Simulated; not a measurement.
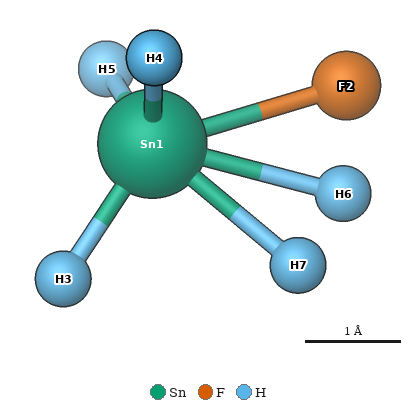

Fig. 1: The starting structure (ball-and-stick view, seen at a tilt; atoms are numbered from 1 in the order of the input). Sticks mark near contacts. Bond lengths as drawn: F–Sn 2.21 Å and H–Sn 1.69 to 2.08 Å.

**Molecular dynamics, with input and output: SnH5F (part 1 of 3)**

SnH5F, computed with RKS r2SCANh-D4/def2-TZVP.

It belongs to a series of runs on one base structure; here: dynamics from the highest image of the converged band. Figures and captions count atoms from 1; the log counts them from 0 in places.

The input:
```yaml
crystal:
  periodic: [false, false, false]
  atoms:
    - { symbol: Sn, position_ang: [-0.530061, -0.252823, -0.177031] }
    - { symbol: F, position_ang: [0.547931, 1.33997, 0.912456] }
    - { symbol: H, position_ang: [-0.298109, -1.318658, -1.498616] }
    - { symbol: H, position_ang: [-0.937128, -1.094792, 1.230728] }
    - { symbol: H, position_ang: [-1.567027, 0.991352, -0.67294] }
    - { symbol: H, position_ang: [1.306494, 0.554007, 0.373986] }
    - { symbol: H, position_ang: [1.477801, -0.218957, -0.168484] }
basis:
  gaussian: { orbitals: def2-TZVP }
hamiltonian:
  xc: r2scanh
  dispersion: d4
md:
  timestep: 0.5
  n_steps: 200
  ensemble: nve
  temperature: 100.0
  initial_velocities: maxwell_boltzmann
  seed: 11287
```

Hardware: 4 threads of Arm Neoverse N1, 16 GiB of memory available, shared host.

Run as:
```bash
dft run input.yaml --threads 4 --pin off --max-ram 5120MiB --backend cpu --events-out ev --progress --plain --runs-dir out
```

What the program printed:
```
Engine: dft, aarch64-unknown-linux-gnu
Functional definition: r2SCANh
  parameter a = 0.1
  parameter k0 = 0.174
  parameter k1 = 0.065
  parameter a1 = 4.9479
  exchange = (1 - a)*r2scan_x(k0 = k0, k1 = k1, a1 = a1) + a*exact_x
  correlation = r2scan_c
779 factors; their error is unknown
mean field evaluation 1: about -8627.5950 eV, gradient 3.6e1 eV
mean field evaluation 2: about -8619.6108 eV, gradient 8.1e1 eV
mean field evaluation 4: about -8629.5543 eV, gradient 2.1e0 eV
mean field evaluation 8: about -8629.5890 eV, gradient 2.2e-2 eV
mean field -8629.58898052 eV, -317.1315456885 hartree, gradient 1.7e-5 eV, S^2 0.000000; 0 other end points of the search recorded, 0 dependent functions left out
the calculation of the forces begins
reference -8629.58899364 eV, -317.1315461706 hartree; 18, 18 occupied and 93, 93 virtual orbitals, 779 factors
md step     0: t =     0.00 fs  T =   100.0 K  F+E_penalty+E_count = -8629.61011614 eV  E_kin = 0.064630 eV  conserved = -8629.54548614 eV  (25 SCF iters)
these checks for a lower state are left out or cut short: starts, cluster_reference, orbital_swaps, neighbouring_geometries, increment
779 factors; their error is unknown
mean field evaluation 16: about -8629.5594 eV, gradient 7.1e-1 eV
mean field -8629.58784203 eV, -317.1315038499 hartree, gradient 2.6e-5 eV, S^2 0.000000; 0 other end points of the search recorded, 0 dependent functions left out
the calculation of the forces begins
reference -8629.58785516 eV, -317.1315043325 hartree; 18, 18 occupied and 93, 93 virtual orbitals, 779 factors
md step     1: t =     0.50 fs  T =    98.3 K  F+E_penalty+E_count = -8629.60898695 eV  E_kin = 0.063515 eV  conserved = -8629.54547237 eV  (29 SCF iters)
[... from here on the SCF iterations and repeated set-up lines of each step are left out, up to the last step ...]
md step     2: t =     1.00 fs  T =    93.3 K  F+E_penalty+E_count = -8629.60572590 eV  E_kin = 0.060282 eV  conserved = -8629.54544352 eV  (29 SCF iters)
md step     3: t =     1.50 fs  T =    85.7 K  F+E_penalty+E_count = -8629.60077329 eV  E_kin = 0.055369 eV  conserved = -8629.54540404 eV  (29 SCF iters)
md step     4: t =     2.00 fs  T =    76.4 K  F+E_penalty+E_count = -8629.59474201 eV  E_kin = 0.049383 eV  conserved = -8629.54535923 eV  (29 SCF iters)
md step     5: t =     2.50 fs  T =    66.6 K  F+E_penalty+E_count = -8629.58833459 eV  E_kin = 0.043020 eV  conserved = -8629.54531429 eV  (29 SCF iters)
md step     6: t =     3.00 fs  T =    57.2 K  F+E_penalty+E_count = -8629.58226008 eV  E_kin = 0.036986 eV  conserved = -8629.54527389 eV  (30 SCF iters)
md step     7: t =     3.50 fs  T =    49.4 K  F+E_penalty+E_count = -8629.57715880 eV  E_kin = 0.031917 eV  conserved = -8629.54524183 eV  (30 SCF iters)
md step     8: t =     4.00 fs  T =    43.8 K  F+E_penalty+E_count = -8629.57354051 eV  E_kin = 0.028320 eV  conserved = -8629.54522087 eV  (30 SCF iters)
md step     9: t =     4.50 fs  T =    41.0 K  F+E_penalty+E_count = -8629.57173944 eV  E_kin = 0.026527 eV  conserved = -8629.54521264 eV  (30 SCF iters)
md step    10: t =     5.00 fs  T =    41.3 K  F+E_penalty+E_count = -8629.57188767 eV  E_kin = 0.026670 eV  conserved = -8629.54521755 eV  (30 SCF iters)
md step    11: t =     5.50 fs  T =    44.4 K  F+E_penalty+E_count = -8629.57390783 eV  E_kin = 0.028673 eV  conserved = -8629.54523486 eV  (30 SCF iters)
md step    12: t =     6.00 fs  T =    49.9 K  F+E_penalty+E_count = -8629.57752488 eV  E_kin = 0.032262 eV  conserved = -8629.54526272 eV  (30 SCF iters)
md step    13: t =     6.50 fs  T =    57.2 K  F+E_penalty+E_count = -8629.58229667 eV  E_kin = 0.036998 eV  conserved = -8629.54529823 eV  (30 SCF iters)
md step    14: t =     7.00 fs  T =    65.5 K  F+E_penalty+E_count = -8629.58766172 eV  E_kin = 0.042324 eV  conserved = -8629.54533747 eV  (30 SCF iters)
md step    15: t =     7.50 fs  T =    73.7 K  F+E_penalty+E_count = -8629.59300265 eV  E_kin = 0.047627 eV  conserved = -8629.54537580 eV  (30 SCF iters)
md step    16: t =     8.00 fs  T =    80.9 K  F+E_penalty+E_count = -8629.59772094 eV  E_kin = 0.052313 eV  conserved = -8629.54540824 eV  (26 SCF iters)
md step    17: t =     8.50 fs  T =    86.5 K  F+E_penalty+E_count = -8629.60131717 eV  E_kin = 0.055887 eV  conserved = -8629.54542975 eV  (30 SCF iters)
md step    18: t =     9.00 fs  T =    89.8 K  F+E_penalty+E_count = -8629.60346931 eV  E_kin = 0.058033 eV  conserved = -8629.54543623 eV  (30 SCF iters)
md step    19: t =     9.50 fs  T =    90.8 K  F+E_penalty+E_count = -8629.60409732 eV  E_kin = 0.058672 eV  conserved = -8629.54542494 eV  (30 SCF iters)
md step    20: t =    10.00 fs  T =    89.8 K  F+E_penalty+E_count = -8629.60340382 eV  E_kin = 0.058008 eV  conserved = -8629.54539562 eV  (30 SCF iters)
md step    21: t =    10.50 fs  T =    87.5 K  F+E_penalty+E_count = -8629.60187822 eV  E_kin = 0.056528 eV  conserved = -8629.54535055 eV  (30 SCF iters)
md step    22: t =    11.00 fs  T =    85.0 K  F+E_penalty+E_count = -8629.60025823 eV  E_kin = 0.054963 eV  conserved = -8629.54529501 eV  (29 SCF iters)
md step    23: t =    11.50 fs  T =    83.9 K  F+E_penalty+E_count = -8629.59944600 eV  E_kin = 0.054209 eV  conserved = -8629.54523681 eV  (29 SCF iters)
md step    24: t =    12.00 fs  T =    85.4 K  F+E_penalty+E_count = -8629.60038631 eV  E_kin = 0.055201 eV  conserved = -8629.54518520 eV  (29 SCF iters)
md step    25: t =    12.50 fs  T =    90.9 K  F+E_penalty+E_count = -8629.60392256 eV  E_kin = 0.058773 eV  conserved = -8629.54514965 eV  (29 SCF iters)
md step    26: t =    13.00 fs  T =   101.4 K  F+E_penalty+E_count = -8629.61065233 eV  E_kin = 0.065514 eV  conserved = -8629.54513796 eV  (29 SCF iters)
md step    27: t =    13.50 fs  T =   117.1 K  F+E_penalty+E_count = -8629.62080852 eV  E_kin = 0.075653 eV  conserved = -8629.54515556 eV  (29 SCF iters)
md step    28: t =    14.00 fs  T =   137.7 K  F+E_penalty+E_count = -8629.63418573 eV  E_kin = 0.088982 eV  conserved = -8629.54520348 eV  (29 SCF iters)
md step    29: t =    14.50 fs  T =   162.2 K  F+E_penalty+E_count = -8629.65013105 eV  E_kin = 0.104853 eV  conserved = -8629.54527799 eV  (29 SCF iters)
md step    30: t =    15.00 fs  T =   189.1 K  F+E_penalty+E_count = -8629.66760978 eV  E_kin = 0.122240 eV  conserved = -8629.54537017 eV  (28 SCF iters)
md step    31: t =    15.50 fs  T =   216.4 K  F+E_penalty+E_count = -8629.68535425 eV  E_kin = 0.139889 eV  conserved = -8629.54546496 eV  (28 SCF iters)
md step    32: t =    16.00 fs  T =   242.2 K  F+E_penalty+E_count = -8629.70210264 eV  E_kin = 0.156561 eV  conserved = -8629.54554120 eV  (28 SCF iters)
md step    33: t =    16.50 fs  T =   265.1 K  F+E_penalty+E_count = -8629.71691946 eV  E_kin = 0.171345 eV  conserved = -8629.54557487 eV  (28 SCF iters)
md step    34: t =    17.00 fs  T =   284.7 K  F+E_penalty+E_count = -8629.72954343 eV  E_kin = 0.183996 eV  conserved = -8629.54554778 eV  (26 SCF iters)
md step    35: t =    17.50 fs  T =   302.0 K  F+E_penalty+E_count = -8629.74062913 eV  E_kin = 0.195168 eV  conserved = -8629.54546082 eV  (28 SCF iters)
md step    36: t =    18.00 fs  T =   319.3 K  F+E_penalty+E_count = -8629.75168671 eV  E_kin = 0.206341 eV  conserved = -8629.54534524 eV  (28 SCF iters)
md step    37: t =    18.50 fs  T =   339.3 K  F+E_penalty+E_count = -8629.76457736 eV  E_kin = 0.219321 eV  conserved = -8629.54525686 eV  (28 SCF iters)
md step    38: t =    19.00 fs  T =   364.3 K  F+E_penalty+E_count = -8629.78067184 eV  E_kin = 0.235424 eV  conserved = -8629.54524739 eV  (30 SCF iters)
md step    39: t =    19.50 fs  T =   394.2 K  F+E_penalty+E_count = -8629.80009899 eV  E_kin = 0.254770 eV  conserved = -8629.54532925 eV  (29 SCF iters)
md step    40: t =    20.00 fs  T =   427.2 K  F+E_penalty+E_count = -8629.82159057 eV  E_kin = 0.276128 eV  conserved = -8629.54546263 eV  (29 SCF iters)
md step    41: t =    20.50 fs  T =   460.3 K  F+E_penalty+E_count = -8629.84309324 eV  E_kin = 0.297514 eV  conserved = -8629.54557954 eV  (29 SCF iters)
md step    42: t =    21.00 fs  T =   490.8 K  F+E_penalty+E_count = -8629.86279988 eV  E_kin = 0.317176 eV  conserved = -8629.54562378 eV  (29 SCF iters)
md step    43: t =    21.50 fs  T =   517.5 K  F+E_penalty+E_count = -8629.88001440 eV  E_kin = 0.334438 eV  conserved = -8629.54557689 eV  (29 SCF iters)
md step    44: t =    22.00 fs  T =   541.5 K  F+E_penalty+E_count = -8629.89545274 eV  E_kin = 0.349995 eV  conserved = -8629.54545820 eV  (29 SCF iters)
md step    45: t =    22.50 fs  T =   565.8 K  F+E_penalty+E_count = -8629.91095477 eV  E_kin = 0.365644 eV  conserved = -8629.54531051 eV  (29 SCF iters)
md step    46: t =    23.00 fs  T =   593.6 K  F+E_penalty+E_count = -8629.92882378 eV  E_kin = 0.383641 eV  conserved = -8629.54518240 eV  (29 SCF iters)
md step    47: t =    23.50 fs  T =   628.1 K  F+E_penalty+E_count = -8629.95105725 eV  E_kin = 0.405940 eV  conserved = -8629.54511709 eV  (29 SCF iters)
md step    48: t =    24.00 fs  T =   670.8 K  F+E_penalty+E_count = -8629.97865946 eV  E_kin = 0.433514 eV  conserved = -8629.54514544 eV  (29 SCF iters)
md step    49: t =    24.50 fs  T =   720.8 K  F+E_penalty+E_count = -8630.01116160 eV  E_kin = 0.465883 eV  conserved = -8629.54527888 eV  (29 SCF iters)
md step    50: t =    25.00 fs  T =   775.1 K  F+E_penalty+E_count = -8630.04647303 eV  E_kin = 0.500974 eV  conserved = -8629.54549854 eV  (29 SCF iters)
md step    51: t =    25.50 fs  T =   828.5 K  F+E_penalty+E_count = -8630.08122785 eV  E_kin = 0.535484 eV  conserved = -8629.54574416 eV  (29 SCF iters)
md step    52: t =    26.00 fs  T =   875.5 K  F+E_penalty+E_count = -8630.11177559 eV  E_kin = 0.565862 eV  conserved = -8629.54591356 eV  (26 SCF iters)
md step    53: t =    26.50 fs  T =   912.7 K  F+E_penalty+E_count = -8630.13576221 eV  E_kin = 0.589864 eV  conserved = -8629.54589827 eV  (29 SCF iters)
md step    54: t =    27.00 fs  T =   940.8 K  F+E_penalty+E_count = -8630.15370495 eV  E_kin = 0.608040 eV  conserved = -8629.54566530 eV  (29 SCF iters)
md step    55: t =    27.50 fs  T =   965.5 K  F+E_penalty+E_count = -8630.16935482 eV  E_kin = 0.624027 eV  conserved = -8629.54532832 eV  (29 SCF iters)
md step    56: t =    28.00 fs  T =   994.5 K  F+E_penalty+E_count = -8630.18787238 eV  E_kin = 0.642758 eV  conserved = -8629.54511445 eV  (28 SCF iters, 3 dispersion substeps)
md step    57: t =    28.50 fs  T =  1032.4 K  F+E_penalty+E_count = -8630.21244470 eV  E_kin = 0.667255 eV  conserved = -8629.54518983 eV  (28 SCF iters, 3 dispersion substeps)
md step    58: t =    29.00 fs  T =  1077.5 K  F+E_penalty+E_count = -8630.24188248 eV  E_kin = 0.696380 eV  conserved = -8629.54550281 eV  (28 SCF iters, 3 dispersion substeps)
md step    59: t =    29.50 fs  T =  1122.6 K  F+E_penalty+E_count = -8630.27139371 eV  E_kin = 0.725562 eV  conserved = -8629.54583172 eV  (28 SCF iters, 3 dispersion substeps)
md step    60: t =    30.00 fs  T =  1160.3 K  F+E_penalty+E_count = -8630.29586571 eV  E_kin = 0.749889 eV  conserved = -8629.54597699 eV  (29 SCF iters, 3 dispersion substeps)
md step    61: t =    30.50 fs  T =  1186.8 K  F+E_penalty+E_count = -8630.31290553 eV  E_kin = 0.767015 eV  conserved = -8629.54589013 eV  (28 SCF iters, 3 dispersion substeps)
md step    62: t =    31.00 fs  T =  1203.8 K  F+E_penalty+E_count = -8630.32369690 eV  E_kin = 0.778043 eV  conserved = -8629.54565403 eV  (28 SCF iters, 3 dispersion substeps)
md step    63: t =    31.50 fs  T =  1216.8 K  F+E_penalty+E_count = -8630.33182344 eV  E_kin = 0.786426 eV  conserved = -8629.54539744 eV  (28 SCF iters, 3 dispersion substeps)
md step    64: t =    32.00 fs  T =  1231.7 K  F+E_penalty+E_count = -8630.34128802 eV  E_kin = 0.796059 eV  conserved = -8629.54522880 eV  (28 SCF iters, 3 dispersion substeps)
md step    65: t =    32.50 fs  T =  1252.6 K  F+E_penalty+E_count = -8630.35476920 eV  E_kin = 0.809558 eV  conserved = -8629.54521164 eV  (29 SCF iters, 3 dispersion substeps)
md step    66: t =    33.00 fs  T =  1279.9 K  F+E_penalty+E_count = -8630.37257398 eV  E_kin = 0.827213 eV  conserved = -8629.54536054 eV  (28 SCF iters, 3 dispersion substeps)
md step    67: t =    33.50 fs  T =  1310.2 K  F+E_penalty+E_count = -8630.39240659 eV  E_kin = 0.846770 eV  conserved = -8629.54563705 eV  (29 SCF iters, 3 dispersion substeps)
md step    68: t =    34.00 fs  T =  1337.0 K  F+E_penalty+E_count = -8630.41002758 eV  E_kin = 0.864086 eV  conserved = -8629.54594187 eV  (28 SCF iters, 3 dispersion substeps)
md step    69: t =    34.50 fs  T =  1353.5 K  F+E_penalty+E_count = -8630.42087737 eV  E_kin = 0.874754 eV  conserved = -8629.54612385 eV  (28 SCF iters, 3 dispersion substeps)
md step    70: t =    35.00 fs  T =  1356.0 K  F+E_penalty+E_count = -8630.42242605 eV  E_kin = 0.876383 eV  conserved = -8629.54604306 eV  (28 SCF iters, 3 dispersion substeps)
md step    71: t =    35.50 fs  T =  1347.0 K  F+E_penalty+E_count = -8630.41622151 eV  E_kin = 0.870535 eV  conserved = -8629.54568628 eV  (26 SCF iters, 3 dispersion substeps)
md step    72: t =    36.00 fs  T =  1334.8 K  F+E_penalty+E_count = -8630.40791429 eV  E_kin = 0.862664 eV  conserved = -8629.54524987 eV  (28 SCF iters, 3 dispersion substeps)
md step    73: t =    36.50 fs  T =  1329.3 K  F+E_penalty+E_count = -8630.40419874 eV  E_kin = 0.859157 eV  conserved = -8629.54504206 eV  (28 SCF iters, 3 dispersion substeps)
md step    74: t =    37.00 fs  T =  1335.3 K  F+E_penalty+E_count = -8630.40825198 eV  E_kin = 0.863034 eV  conserved = -8629.54521772 eV  (28 SCF iters, 3 dispersion substeps)
md step    75: t =    37.50 fs  T =  1349.0 K  F+E_penalty+E_count = -8630.41749435 eV  E_kin = 0.871871 eV  conserved = -8629.54562302 eV  (28 SCF iters, 3 dispersion substeps)
md step    76: t =    38.00 fs  T =  1361.4 K  F+E_penalty+E_count = -8630.42583277 eV  E_kin = 0.879884 eV  conserved = -8629.54594850 eV  (28 SCF iters, 3 dispersion substeps)
md step    77: t =    38.50 fs  T =  1365.1 K  F+E_penalty+E_count = -8630.42824281 eV  E_kin = 0.882246 eV  conserved = -8629.54599684 eV  (28 SCF iters, 3 dispersion substeps)
md step    78: t =    39.00 fs  T =  1358.6 K  F+E_penalty+E_count = -8630.42383274 eV  E_kin = 0.878048 eV  conserved = -8629.54578444 eV  (28 SCF iters, 3 dispersion substeps)
md step    79: t =    39.50 fs  T =  1346.6 K  F+E_penalty+E_count = -8630.41575759 eV  E_kin = 0.870300 eV  conserved = -8629.54545796 eV  (28 SCF iters, 3 dispersion substeps)
md step    80: t =    40.00 fs  T =  1336.6 K  F+E_penalty+E_count = -8630.40904691 eV  E_kin = 0.863870 eV  conserved = -8629.54517702 eV  (28 SCF iters, 3 dispersion substeps)
md step    81: t =    40.50 fs  T =  1335.4 K  F+E_penalty+E_count = -8630.40809741 eV  E_kin = 0.863047 eV  conserved = -8629.54505078 eV  (28 SCF iters, 3 dispersion substeps)
md step    82: t =    41.00 fs  T =  1345.8 K  F+E_penalty+E_count = -8630.41488940 eV  E_kin = 0.869766 eV  conserved = -8629.54512339 eV  (28 SCF iters, 3 dispersion substeps)
md step    83: t =    41.50 fs  T =  1366.0 K  F+E_penalty+E_count = -8630.42825101 eV  E_kin = 0.882877 eV  conserved = -8629.54537412 eV  (28 SCF iters, 3 dispersion substeps)
md step    84: t =    42.00 fs  T =  1390.2 K  F+E_penalty+E_count = -8630.44421219 eV  E_kin = 0.898498 eV  conserved = -8629.54571411 eV  (28 SCF iters, 3 dispersion substeps)
md step    85: t =    42.50 fs  T =  1410.3 K  F+E_penalty+E_count = -8630.45746925 eV  E_kin = 0.911477 eV  conserved = -8629.54599197 eV  (28 SCF iters, 3 dispersion substeps)
md step    86: t =    43.00 fs  T =  1420.0 K  F+E_penalty+E_count = -8630.46379860 eV  E_kin = 0.917761 eV  conserved = -8629.54603808 eV  (28 SCF iters, 3 dispersion substeps)
md step    87: t =    43.50 fs  T =  1418.6 K  F+E_penalty+E_count = -8630.46262270 eV  E_kin = 0.916848 eV  conserved = -8629.54577506 eV  (28 SCF iters, 3 dispersion substeps)
md step    88: t =    44.00 fs  T =  1412.2 K  F+E_penalty+E_count = -8630.45803253 eV  E_kin = 0.912696 eV  conserved = -8629.54533676 eV  (28 SCF iters, 3 dispersion substeps)
md step    89: t =    44.50 fs  T =  1410.5 K  F+E_penalty+E_count = -8630.45663902 eV  E_kin = 0.911603 eV  conserved = -8629.54503564 eV  (28 SCF iters, 3 dispersion substeps)
md step    90: t =    45.00 fs  T =  1420.1 K  F+E_penalty+E_count = -8630.46291412 eV  E_kin = 0.917801 eV  conserved = -8629.54511296 eV  (26 SCF iters, 3 dispersion substeps)
md step    91: t =    45.50 fs  T =  1439.2 K  F+E_penalty+E_count = -8630.47568732 eV  E_kin = 0.930187 eV  conserved = -8629.54550046 eV  (28 SCF iters, 3 dispersion substeps)
md step    92: t =    46.00 fs  T =  1459.5 K  F+E_penalty+E_count = -8630.48913676 eV  E_kin = 0.943246 eV  conserved = -8629.54589045 eV  (28 SCF iters, 3 dispersion substeps)
md step    93: t =    46.50 fs  T =  1471.9 K  F+E_penalty+E_count = -8630.49729883 eV  E_kin = 0.951276 eV  conserved = -8629.54602305 eV  (28 SCF iters, 3 dispersion substeps)
md step    94: t =    47.00 fs  T =  1473.2 K  F+E_penalty+E_count = -8630.49801835 eV  E_kin = 0.952160 eV  conserved = -8629.54585834 eV  (28 SCF iters, 3 dispersion substeps)
md step    95: t =    47.50 fs  T =  1467.1 K  F+E_penalty+E_count = -8630.49370705 eV  E_kin = 0.948178 eV  conserved = -8629.54552925 eV  (28 SCF iters, 3 dispersion substeps)
md step    96: t =    48.00 fs  T =  1461.0 K  F+E_penalty+E_count = -8630.48942301 eV  E_kin = 0.944212 eV  conserved = -8629.54521079 eV  (28 SCF iters, 3 dispersion substeps)
md step    97: t =    48.50 fs  T =  1462.4 K  F+E_penalty+E_count = -8630.49015695 eV  E_kin = 0.945123 eV  conserved = -8629.54503439 eV  (28 SCF iters, 3 dispersion substeps)
md step    98: t =    49.00 fs  T =  1475.5 K  F+E_penalty+E_count = -8630.49870392 eV  E_kin = 0.953641 eV  conserved = -8629.54506243 eV  (28 SCF iters, 3 dispersion substeps)
md step    99: t =    49.50 fs  T =  1499.8 K  F+E_penalty+E_count = -8630.51462253 eV  E_kin = 0.969334 eV  conserved = -8629.54528812 eV  (28 SCF iters, 3 dispersion substeps)
md step   100: t =    50.00 fs  T =  1529.8 K  F+E_penalty+E_count = -8630.53434889 eV  E_kin = 0.988714 eV  conserved = -8629.54563453 eV  (28 SCF iters, 3 dispersion substeps)
md step   101: t =    50.50 fs  T =  1557.3 K  F+E_penalty+E_count = -8630.55246998 eV  E_kin = 1.006513 eV  conserved = -8629.54595664 eV  (28 SCF iters, 3 dispersion substeps)
md step   102: t =    51.00 fs  T =  1575.1 K  F+E_penalty+E_count = -8630.56405060 eV  E_kin = 1.017974 eV  conserved = -8629.54607625 eV  (28 SCF iters, 3 dispersion substeps)
md step   103: t =    51.50 fs  T =  1580.5 K  F+E_penalty+E_count = -8630.56736848 eV  E_kin = 1.021488 eV  conserved = -8629.54588094 eV  (28 SCF iters, 3 dispersion substeps)
md step   104: t =    52.00 fs  T =  1578.3 K  F+E_penalty+E_count = -8630.56549704 eV  E_kin = 1.020043 eV  conserved = -8629.54545447 eV  (28 SCF iters, 3 dispersion substeps)
md step   105: t =    52.50 fs  T =  1577.9 K  F+E_penalty+E_count = -8630.56489117 eV  E_kin = 1.019800 eV  conserved = -8629.54509140 eV  (28 SCF iters, 3 dispersion substeps)
md step   106: t =    53.00 fs  T =  1587.3 K  F+E_penalty+E_count = -8630.57095679 eV  E_kin = 1.025875 eV  conserved = -8629.54508172 eV  (28 SCF iters, 3 dispersion substeps)
```

Cost: the r2SCANh-D4/def2-TZVP dynamics run behind this (7 atoms in its input) took 6.8 min of wall time on 4 threads of Arm Neoverse N1. The machine was shared with other jobs. The program was a development build.
